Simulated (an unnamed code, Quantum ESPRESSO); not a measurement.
# 2H-MoSSe, 1 layer: the dipole at a withheld member of a series

**Set-up.** Quantum ESPRESSO 7.5, PBE, GBRV ultrasoft. Cell and atoms are relaxed without a field with a D3(BJ) correction and then held. Sawtooth field with dipole correction, 17 Å of vacuum in the starting cell, Fermi-Dirac smearing of 0.002 Ry; bands along a path at each field. The series steps the field along the normal.

| field along the normal | dipole (e Å) |
| --- | --- |
| 0 V/Å | −0.0378 |
| 0.05 V/Å | −0.0245 |
| 0.1 V/Å | −0.0112 |
| 0.2 V/Å | 0.0153 |
| 0.3 V/Å | 0.0420 |

**Question.** What is the dipole at 0.4 V/Å?

By hand: The rows at 0.2 V/Å and 0.3 V/Å give a slope of (0.0420 − (0.0153))/(0.3 − (0.2)) = 0.267, so a straight line gives 0.0687 e Å. A parabola through these and the row at 0.1 V/Å gives 0.0689 e Å.

What the calculation gave: 0.0686 e Å. The line misses by +0.0001 and the parabola by +0.0003 e Å. Both misses are under 5 % of the step from the nearer row.

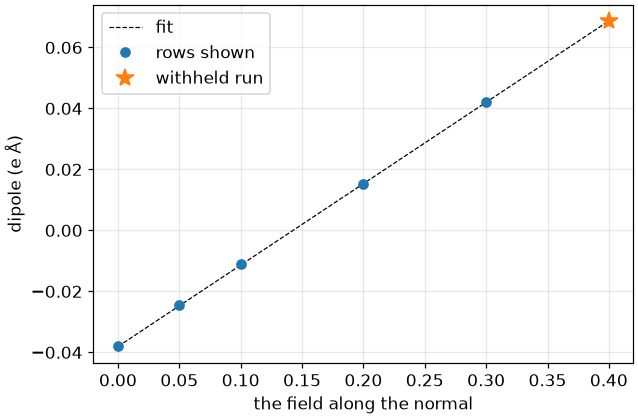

The rows shown, the fit and the withheld run.

**Limits.** Ions are held; semilocal gaps are too small; in strong fields empty levels can belong to the vacuum; one stacking. Members without a usable value, or on the other side of zero field or charge, are not listed.

Measured cost of this study's runs, whether or not they are used above (PBE, MoSeS, 3 atoms), all on 4 MPI ranks of Arm Neoverse V1, shared host:

| program | run | k-mesh | cutoff | runs | wall time |
| --- | --- | --- | --- | --- | --- |
| Quantum ESPRESSO's pw.x | SCF | 12×12×1 | 40 Ry | 11 | 39 to 49 s each |
| Quantum ESPRESSO's pp.x | post-processing | – | – | 11 | 1.1 s each |
| Quantum ESPRESSO's pw.x | bands at fixed density | – | 40 Ry | 11 | 17 to 19 s each |

Each time is that of one step. Some steps read the files of earlier runs, which need not all be listed here.
